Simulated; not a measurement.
**Molecular dynamics, with input and output: ZnSiH6SO (part 1 of 3)**

System: ZnSiH6SO.
Method: RKS PBE/def2-SVP.

It belongs to a series of runs on one base structure; here: dynamics from the highest image of the converged band. Figures and captions count atoms from 1; the log counts them from 0 in places.

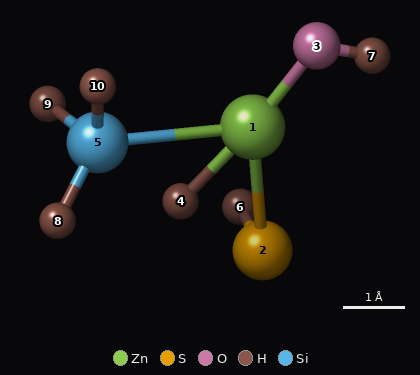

Fig. 1: The structure as given in the input (ball-and-stick view, seen at a tilt; atoms are numbered from 1 in the order of the input). Sticks mark near contacts. Bond lengths as drawn: H–O 0.98 Å, H–S 1.36 Å, H–Si 1.50 to 1.51 Å, H–Zn 1.76 Å, O–Zn 1.80 Å, Si–Zn 2.60 Å and S–Zn 2.43 Å.

### The input
```yaml
crystal:
  periodic: [false, false, false]
  atoms:
    - { symbol: Zn, position_ang: [-0.248796, -0.193676, -0.980146] }
    - { symbol: S, position_ang: [-0.491075, -2.374202, 0.071111] }
    - { symbol: O, position_ang: [-0.580609, 0.607545, -2.560162] }
    - { symbol: H, position_ang: [0.182083, -0.794854, 0.61428] }
    - { symbol: Si, position_ang: [0.789678, 0.92872, 1.117462] }
    - { symbol: H, position_ang: [-1.693967, -1.981086, 0.581868] }
    - { symbol: H, position_ang: [-0.969555, -0.052742, -3.165865] }
    - { symbol: H, position_ang: [1.891506, 0.315474, 1.940108] }
    - { symbol: H, position_ang: [-0.269091, 1.468418, 2.040625] }
    - { symbol: H, position_ang: [1.389723, 2.076405, 0.340719] }
basis:
  gaussian: { orbitals: def2-SVP }
hamiltonian:
  xc: pbe
md:
  timestep: 0.5
  n_steps: 200
  ensemble: nve
  temperature: 100.0
  initial_velocities: maxwell_boltzmann
  seed: 7574
```

Machine: 2 threads of Intel Xeon (Emerald Rapids), 16 GiB of memory available, shared host.

Run as:
```bash
dft run input.yaml --threads 2 --pin off --max-ram 3072MiB --backend cpu --events-out ev --progress --plain --runs-dir out
```

### Output
```
Engine: dft, x86_64-unknown-linux-gnu
Functional definition: PBE
  parameter kappa = 0.804
  parameter beta = 0.06672455060314922
  exchange = pbe_x(kappa = kappa, mu = beta*pi^2/3)
  correlation = pbe_c(beta = beta)
1250 factors; their error is unknown
mean field evaluation 1: about -69233.0562 eV, gradient 8.0e1 eV
mean field evaluation 2: about -69109.8356 eV, gradient 2.0e2 eV
mean field evaluation 4: about -69242.6870 eV, gradient 2.3e1 eV
mean field evaluation 8: about -69243.8393 eV, gradient 2.3e-1 eV
mean field evaluation 16: about -69243.7590 eV, gradient 5.9e-4 eV
mean field -69243.75901773 eV, -2544.6612087960 hartree, gradient 1.5e-5 eV, S^2 0.000000; 0 other end points of the search recorded, 0 dependent functions left out
the calculation of the forces begins
reference -69243.75906477 eV, -2544.6612105246 hartree; 37, 37 occupied and 74, 74 virtual orbitals, 1250 factors
md step     0: t =     0.00 fs  T =   100.0 K  F+E_penalty+E_count = -69243.75901773 eV  E_kin = 0.103408 eV  conserved = -69243.65560973 eV  (29 SCF iters)
these checks for a lower state are left out or cut short: starts, cluster_reference, orbital_swaps, neighbouring_geometries, increment
1250 factors; their error is unknown
mean field -69243.75696068 eV, -2544.6611332007 hartree, gradient 2.3e-5 eV, S^2 0.000000; 0 other end points of the search recorded, 0 dependent functions left out
the calculation of the forces begins
reference -69243.75700772 eV, -2544.6611349295 hartree; 37, 37 occupied and 74, 74 virtual orbitals, 1250 factors
md step     1: t =     0.50 fs  T =    98.0 K  F+E_penalty+E_count = -69243.75696068 eV  E_kin = 0.101365 eV  conserved = -69243.65559550 eV  (31 SCF iters)
[... from here on the SCF iterations and repeated set-up lines of each step are left out, up to the last step ...]
md step     2: t =     1.00 fs  T =    92.8 K  F+E_penalty+E_count = -69243.75146031 eV  E_kin = 0.095922 eV  conserved = -69243.65553844 eV  (31 SCF iters)
md step     3: t =     1.50 fs  T =    85.1 K  F+E_penalty+E_count = -69243.74344822 eV  E_kin = 0.088001 eV  conserved = -69243.65544723 eV  (31 SCF iters)
md step     4: t =     2.00 fs  T =    76.4 K  F+E_penalty+E_count = -69243.73438567 eV  E_kin = 0.079046 eV  conserved = -69243.65533971 eV  (31 SCF iters)
md step     5: t =     2.50 fs  T =    68.4 K  F+E_penalty+E_count = -69243.72597923 eV  E_kin = 0.070740 eV  conserved = -69243.65523935 eV  (31 SCF iters)
md step     6: t =     3.00 fs  T =    62.5 K  F+E_penalty+E_count = -69243.71981988 eV  E_kin = 0.064652 eV  conserved = -69243.65516740 eV  (31 SCF iters)
md step     7: t =     3.50 fs  T =    59.9 K  F+E_penalty+E_count = -69243.71704349 eV  E_kin = 0.061904 eV  conserved = -69243.65513927 eV  (31 SCF iters)
md step     8: t =     4.00 fs  T =    60.9 K  F+E_penalty+E_count = -69243.71809666 eV  E_kin = 0.062938 eV  conserved = -69243.65515865 eV  (31 SCF iters)
md step     9: t =     4.50 fs  T =    65.2 K  F+E_penalty+E_count = -69243.72267679 eV  E_kin = 0.067459 eV  conserved = -69243.65521807 eV  (31 SCF iters)
md step    10: t =     5.00 fs  T =    72.1 K  F+E_penalty+E_count = -69243.72985017 eV  E_kin = 0.074549 eV  conserved = -69243.65530124 eV  (31 SCF iters)
md step    11: t =     5.50 fs  T =    80.2 K  F+E_penalty+E_count = -69243.73830548 eV  E_kin = 0.082917 eV  conserved = -69243.65538800 eV  (31 SCF iters)
md step    12: t =     6.00 fs  T =    88.2 K  F+E_penalty+E_count = -69243.74666491 eV  E_kin = 0.091205 eV  conserved = -69243.65545992 eV  (31 SCF iters)
md step    13: t =     6.50 fs  T =    95.0 K  F+E_penalty+E_count = -69243.75377172 eV  E_kin = 0.098267 eV  conserved = -69243.65550464 eV  (31 SCF iters)
md step    14: t =     7.00 fs  T =   100.0 K  F+E_penalty+E_count = -69243.75889288 eV  E_kin = 0.103377 eV  conserved = -69243.65551627 eV  (31 SCF iters)
md step    15: t =     7.50 fs  T =   102.8 K  F+E_penalty+E_count = -69243.76181555 eV  E_kin = 0.106318 eV  conserved = -69243.65549736 eV  (31 SCF iters)
md step    16: t =     8.00 fs  T =   103.8 K  F+E_penalty+E_count = -69243.76283009 eV  E_kin = 0.107378 eV  conserved = -69243.65545184 eV  (31 SCF iters)
md step    17: t =     8.50 fs  T =   103.7 K  F+E_penalty+E_count = -69243.76264220 eV  E_kin = 0.107253 eV  conserved = -69243.65538960 eV  (31 SCF iters)
md step    18: t =     9.00 fs  T =   103.4 K  F+E_penalty+E_count = -69243.76222329 eV  E_kin = 0.106901 eV  conserved = -69243.65532208 eV  (30 SCF iters)
md step    19: t =     9.50 fs  T =   103.8 K  F+E_penalty+E_count = -69243.76263897 eV  E_kin = 0.107379 eV  conserved = -69243.65525985 eV  (31 SCF iters)
md step    20: t =    10.00 fs  T =   106.1 K  F+E_penalty+E_count = -69243.76487901 eV  E_kin = 0.109667 eV  conserved = -69243.65521200 eV  (31 SCF iters)
md step    21: t =    10.50 fs  T =   110.7 K  F+E_penalty+E_count = -69243.76970833 eV  E_kin = 0.114522 eV  conserved = -69243.65518671 eV  (31 SCF iters)
md step    22: t =    11.00 fs  T =   118.3 K  F+E_penalty+E_count = -69243.77755089 eV  E_kin = 0.122364 eV  conserved = -69243.65518737 eV  (31 SCF iters)
md step    23: t =    11.50 fs  T =   128.8 K  F+E_penalty+E_count = -69243.78843125 eV  E_kin = 0.133217 eV  conserved = -69243.65521431 eV  (30 SCF iters)
md step    24: t =    12.00 fs  T =   141.9 K  F+E_penalty+E_count = -69243.80197376 eV  E_kin = 0.146710 eV  conserved = -69243.65526341 eV  (30 SCF iters)
md step    25: t =    12.50 fs  T =   156.8 K  F+E_penalty+E_count = -69243.81746452 eV  E_kin = 0.162136 eV  conserved = -69243.65532835 eV  (29 SCF iters)
md step    26: t =    13.00 fs  T =   172.7 K  F+E_penalty+E_count = -69243.83395749 eV  E_kin = 0.178556 eV  conserved = -69243.65540143 eV  (29 SCF iters)
md step    27: t =    13.50 fs  T =   188.5 K  F+E_penalty+E_count = -69243.85040160 eV  E_kin = 0.194927 eV  conserved = -69243.65547444 eV  (29 SCF iters)
md step    28: t =    14.00 fs  T =   203.3 K  F+E_penalty+E_count = -69243.86576705 eV  E_kin = 0.210225 eV  conserved = -69243.65554172 eV  (29 SCF iters)
md step    29: t =    14.50 fs  T =   216.2 K  F+E_penalty+E_count = -69243.87914544 eV  E_kin = 0.223549 eV  conserved = -69243.65559668 eV  (29 SCF iters)
md step    30: t =    15.00 fs  T =   226.5 K  F+E_penalty+E_count = -69243.88983789 eV  E_kin = 0.234203 eV  conserved = -69243.65563490 eV  (29 SCF iters)
md step    31: t =    15.50 fs  T =   233.8 K  F+E_penalty+E_count = -69243.89743340 eV  E_kin = 0.241785 eV  conserved = -69243.65564868 eV  (29 SCF iters)
md step    32: t =    16.00 fs  T =   238.2 K  F+E_penalty+E_count = -69243.90191091 eV  E_kin = 0.246282 eV  conserved = -69243.65562882 eV  (29 SCF iters)
md step    33: t =    16.50 fs  T =   240.0 K  F+E_penalty+E_count = -69243.90375594 eV  E_kin = 0.248188 eV  conserved = -69243.65556841 eV  (29 SCF iters)
md step    34: t =    17.00 fs  T =   240.4 K  F+E_penalty+E_count = -69243.90404653 eV  E_kin = 0.248577 eV  conserved = -69243.65546933 eV  (29 SCF iters)
md step    35: t =    17.50 fs  T =   240.9 K  F+E_penalty+E_count = -69243.90441915 eV  E_kin = 0.249074 eV  conserved = -69243.65534491 eV  (29 SCF iters)
md step    36: t =    18.00 fs  T =   243.3 K  F+E_penalty+E_count = -69243.90684294 eV  E_kin = 0.251619 eV  conserved = -69243.65522391 eV  (29 SCF iters)
md step    37: t =    18.50 fs  T =   249.5 K  F+E_penalty+E_count = -69243.91318345 eV  E_kin = 0.258041 eV  conserved = -69243.65514227 eV  (28 SCF iters)
md step    38: t =    19.00 fs  T =   260.7 K  F+E_penalty+E_count = -69243.92467023 eV  E_kin = 0.269541 eV  conserved = -69243.65512959 eV  (30 SCF iters)
md step    39: t =    19.50 fs  T =   276.8 K  F+E_penalty+E_count = -69243.94146713 eV  E_kin = 0.286272 eV  conserved = -69243.65519498 eV  (30 SCF iters)
md step    40: t =    20.00 fs  T =   297.1 K  F+E_penalty+E_count = -69243.96254074 eV  E_kin = 0.307217 eV  conserved = -69243.65532363 eV  (30 SCF iters)
md step    41: t =    20.50 fs  T =   319.5 K  F+E_penalty+E_count = -69243.98589333 eV  E_kin = 0.330411 eV  conserved = -69243.65548199 eV  (30 SCF iters)
md step    42: t =    21.00 fs  T =   341.8 K  F+E_penalty+E_count = -69244.00907381 eV  E_kin = 0.353443 eV  conserved = -69243.65563111 eV  (30 SCF iters)
md step    43: t =    21.50 fs  T =   361.7 K  F+E_penalty+E_count = -69244.02977171 eV  E_kin = 0.374032 eV  conserved = -69243.65573930 eV  (30 SCF iters)
md step    44: t =    22.00 fs  T =   377.6 K  F+E_penalty+E_count = -69244.04630405 eV  E_kin = 0.390515 eV  conserved = -69243.65578930 eV  (30 SCF iters)
md step    45: t =    22.50 fs  T =   388.9 K  F+E_penalty+E_count = -69244.05788564 eV  E_kin = 0.402105 eV  conserved = -69243.65578062 eV  (30 SCF iters)
md step    46: t =    23.00 fs  T =   395.5 K  F+E_penalty+E_count = -69244.06466313 eV  E_kin = 0.408941 eV  conserved = -69243.65572252 eV  (30 SCF iters)
md step    47: t =    23.50 fs  T =   398.4 K  F+E_penalty+E_count = -69244.06757517 eV  E_kin = 0.411946 eV  conserved = -69243.65562944 eV  (30 SCF iters)
md step    48: t =    24.00 fs  T =   399.0 K  F+E_penalty+E_count = -69244.06811517 eV  E_kin = 0.412596 eV  conserved = -69243.65551943 eV  (30 SCF iters)
md step    49: t =    24.50 fs  T =   399.1 K  F+E_penalty+E_count = -69244.06805961 eV  E_kin = 0.412651 eV  conserved = -69243.65540816 eV  (30 SCF iters)
md step    50: t =    25.00 fs  T =   400.3 K  F+E_penalty+E_count = -69244.06921957 eV  E_kin = 0.413912 eV  conserved = -69243.65530755 eV  (30 SCF iters)
md step    51: t =    25.50 fs  T =   404.2 K  F+E_penalty+E_count = -69244.07323659 eV  E_kin = 0.418008 eV  conserved = -69243.65522900 eV  (30 SCF iters)
md step    52: t =    26.00 fs  T =   412.2 K  F+E_penalty+E_count = -69244.08141155 eV  E_kin = 0.426231 eV  conserved = -69243.65518021 eV  (30 SCF iters)
md step    53: t =    26.50 fs  T =   424.9 K  F+E_penalty+E_count = -69244.09456701 eV  E_kin = 0.439398 eV  conserved = -69243.65516929 eV  (29 SCF iters)
md step    54: t =    27.00 fs  T =   442.6 K  F+E_penalty+E_count = -69244.11291812 eV  E_kin = 0.457715 eV  conserved = -69243.65520299 eV  (29 SCF iters)
md step    55: t =    27.50 fs  T =   464.8 K  F+E_penalty+E_count = -69244.13596484 eV  E_kin = 0.480679 eV  conserved = -69243.65528546 eV  (29 SCF iters)
md step    56: t =    28.00 fs  T =   490.3 K  F+E_penalty+E_count = -69244.16243603 eV  E_kin = 0.507023 eV  conserved = -69243.65541303 eV  (29 SCF iters)
md step    57: t =    28.50 fs  T =   517.2 K  F+E_penalty+E_count = -69244.19035336 eV  E_kin = 0.534783 eV  conserved = -69243.65557006 eV  (29 SCF iters)
md step    58: t =    29.00 fs  T =   543.0 K  F+E_penalty+E_count = -69244.21728257 eV  E_kin = 0.561556 eV  conserved = -69243.65572632 eV  (29 SCF iters)
md step    59: t =    29.50 fs  T =   565.7 K  F+E_penalty+E_count = -69244.24080273 eV  E_kin = 0.584962 eV  conserved = -69243.65584092 eV  (29 SCF iters)
md step    60: t =    30.00 fs  T =   583.4 K  F+E_penalty+E_count = -69244.25912836 eV  E_kin = 0.603253 eV  conserved = -69243.65587577 eV  (30 SCF iters)
md step    61: t =    30.50 fs  T =   595.6 K  F+E_penalty+E_count = -69244.27168776 eV  E_kin = 0.615876 eV  conserved = -69243.65581184 eV  (29 SCF iters)
md step    62: t =    31.00 fs  T =   603.2 K  F+E_penalty+E_count = -69244.27938798 eV  E_kin = 0.623720 eV  conserved = -69243.65566785 eV  (29 SCF iters)
md step    63: t =    31.50 fs  T =   608.1 K  F+E_penalty+E_count = -69244.28432944 eV  E_kin = 0.628829 eV  conserved = -69243.65549996 eV  (29 SCF iters)
md step    64: t =    32.00 fs  T =   612.7 K  F+E_penalty+E_count = -69244.28897795 eV  E_kin = 0.633599 eV  conserved = -69243.65537872 eV  (29 SCF iters)
md step    65: t =    32.50 fs  T =   618.7 K  F+E_penalty+E_count = -69244.29512659 eV  E_kin = 0.639772 eV  conserved = -69243.65535425 eV  (29 SCF iters)
md step    66: t =    33.00 fs  T =   626.4 K  F+E_penalty+E_count = -69244.30316587 eV  E_kin = 0.647737 eV  conserved = -69243.65542920 eV  (29 SCF iters)
md step    67: t =    33.50 fs  T =   634.9 K  F+E_penalty+E_count = -69244.31204597 eV  E_kin = 0.656487 eV  conserved = -69243.65555916 eV  (29 SCF iters)
md step    68: t =    34.00 fs  T =   642.3 K  F+E_penalty+E_count = -69244.31990865 eV  E_kin = 0.664226 eV  conserved = -69243.65568284 eV  (29 SCF iters)
md step    69: t =    34.50 fs  T =   647.2 K  F+E_penalty+E_count = -69244.32498259 eV  E_kin = 0.669229 eV  conserved = -69243.65575351 eV  (29 SCF iters)
md step    70: t =    35.00 fs  T =   648.4 K  F+E_penalty+E_count = -69244.32627677 eV  E_kin = 0.670520 eV  conserved = -69243.65575647 eV  (29 SCF iters)
md step    71: t =    35.50 fs  T =   646.1 K  F+E_penalty+E_count = -69244.32381737 eV  E_kin = 0.668113 eV  conserved = -69243.65570482 eV  (29 SCF iters)
md step    72: t =    36.00 fs  T =   641.0 K  F+E_penalty+E_count = -69244.31846667 eV  E_kin = 0.662841 eV  conserved = -69243.65562525 eV  (29 SCF iters)
md step    73: t =    36.50 fs  T =   634.4 K  F+E_penalty+E_count = -69244.31152810 eV  E_kin = 0.655984 eV  conserved = -69243.65554363 eV  (29 SCF iters)
md step    74: t =    37.00 fs  T =   627.5 K  F+E_penalty+E_count = -69244.30435220 eV  E_kin = 0.648875 eV  conserved = -69243.65547702 eV  (30 SCF iters)
md step    75: t =    37.50 fs  T =   621.5 K  F+E_penalty+E_count = -69244.29806840 eV  E_kin = 0.642637 eV  conserved = -69243.65543108 eV  (30 SCF iters)
md step    76: t =    38.00 fs  T =   617.0 K  F+E_penalty+E_count = -69244.29347311 eV  E_kin = 0.638068 eV  conserved = -69243.65540502 eV  (30 SCF iters)
md step    77: t =    38.50 fs  T =   614.7 K  F+E_penalty+E_count = -69244.29102782 eV  E_kin = 0.635631 eV  conserved = -69243.65539636 eV  (30 SCF iters)
md step    78: t =    39.00 fs  T =   614.6 K  F+E_penalty+E_count = -69244.29089933 eV  E_kin = 0.635497 eV  conserved = -69243.65540230 eV  (30 SCF iters)
md step    79: t =    39.50 fs  T =   616.6 K  F+E_penalty+E_count = -69244.29298963 eV  E_kin = 0.637566 eV  conserved = -69243.65542386 eV  (30 SCF iters)
md step    80: t =    40.00 fs  T =   620.3 K  F+E_penalty+E_count = -69244.29691758 eV  E_kin = 0.641451 eV  conserved = -69243.65546622 eV  (30 SCF iters)
md step    81: t =    40.50 fs  T =   625.1 K  F+E_penalty+E_count = -69244.30195909 eV  E_kin = 0.646426 eV  conserved = -69243.65553280 eV  (30 SCF iters)
md step    82: t =    41.00 fs  T =   629.9 K  F+E_penalty+E_count = -69244.30700657 eV  E_kin = 0.651384 eV  conserved = -69243.65562278 eV  (29 SCF iters)
md step    83: t =    41.50 fs  T =   633.3 K  F+E_penalty+E_count = -69244.31061764 eV  E_kin = 0.654897 eV  conserved = -69243.65572083 eV  (30 SCF iters)
md step    84: t =    42.00 fs  T =   633.9 K  F+E_penalty+E_count = -69244.31125296 eV  E_kin = 0.655453 eV  conserved = -69243.65580025 eV  (29 SCF iters)
md step    85: t =    42.50 fs  T =   630.4 K  F+E_penalty+E_count = -69244.30771207 eV  E_kin = 0.651889 eV  conserved = -69243.65582291 eV  (30 SCF iters)
md step    86: t =    43.00 fs  T =   622.7 K  F+E_penalty+E_count = -69244.29970569 eV  E_kin = 0.643949 eV  conserved = -69243.65575621 eV  (30 SCF iters)
md step    87: t =    43.50 fs  T =   611.9 K  F+E_penalty+E_count = -69244.28833442 eV  E_kin = 0.632742 eV  conserved = -69243.65559230 eV  (30 SCF iters)
md step    88: t =    44.00 fs  T =   600.3 K  F+E_penalty+E_count = -69244.27616904 eV  E_kin = 0.620803 eV  conserved = -69243.65536602 eV  (30 SCF iters)
md step    89: t =    44.50 fs  T =   591.4 K  F+E_penalty+E_count = -69244.26668534 eV  E_kin = 0.611531 eV  conserved = -69243.65515465 eV  (30 SCF iters)
```

The PBE/def2-SVP dynamics run behind this (10 atoms in its input) needed 3.8 min on 2 threads of Intel Xeon Platinum 8559C (Emerald Rapids). The machine was shared with other jobs. The program was a development build.
